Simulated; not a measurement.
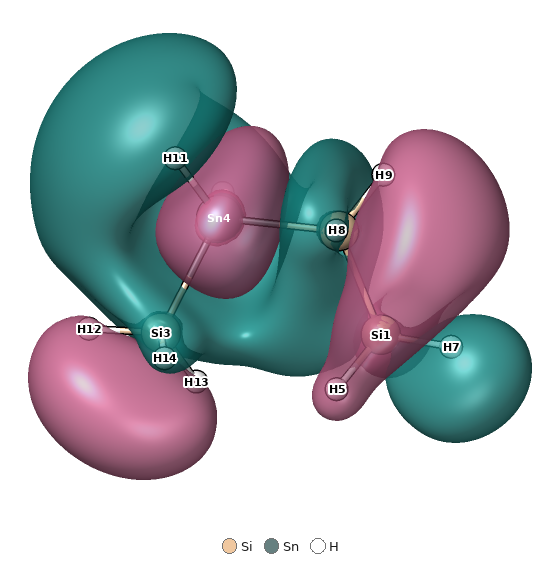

Figure 1: H₁₀Si₃Sn (SMILES [SiH3][SiH2][SnH2][SiH3]). The LUMO at ±0.03 Å⁻³ᐟ² (teal and pink are the two phases), seen across its widest extent.

Geometry: PBE0-D3(BJ)/def2-SVP; core potentials replace the inner electrons of Sn.

Method: isolated molecule in a Gaussian basis; Kohn-Sham density functional theory, functional PBE0.

| atom | x (Å) | y (Å) | z (Å) |
| --- | --- | --- | --- |
| Si | -1.2473 | -1.4982 | -0.4171 |
| Si | 0.6854 | -0.1984 | -0.1626 |
| Si | -2.2138 | 2.4865 | 1.1211 |
| Sn | -0.0167 | 2.2766 | -0.1955 |
| H | -2.1708 | -1.2099 | 0.7247 |
| H | -1.9395 | -1.1239 | -1.6893 |
| H | -0.9478 | -2.9628 | -0.4397 |
| H | 1.3222 | -0.5119 | 1.1558 |
| H | 1.6726 | -0.4971 | -1.2474 |
| H | -0.2671 | 2.7843 | -1.8156 |
| H | 1.2020 | 3.2703 | 0.4907 |
| H | -2.6404 | 3.9129 | 1.2548 |
| H | -3.2884 | 1.7266 | 0.4114 |
| H | -2.0425 | 1.9034 | 2.4871 |

### What is the character of this orbital?

Its weight (Hirshfeld) is mainly on Sn4 (about 30 %), Si2 (about 20 %), Si1 (about 10 %), Si3 (about 10 %) and H11 (about 10 %). Its energy is −0.52 eV.

The run behind this (14 atoms in its input) took 29 s (wall time) on 2 threads of AMD EPYC (Zen 3). The command was `dft run input.yaml --threads 2 --pin off --max-ram 4350MiB --events-out events.jsonl --progress --plain --runs-dir runs`. The host was shared, so the time is rough. The program was a development build.
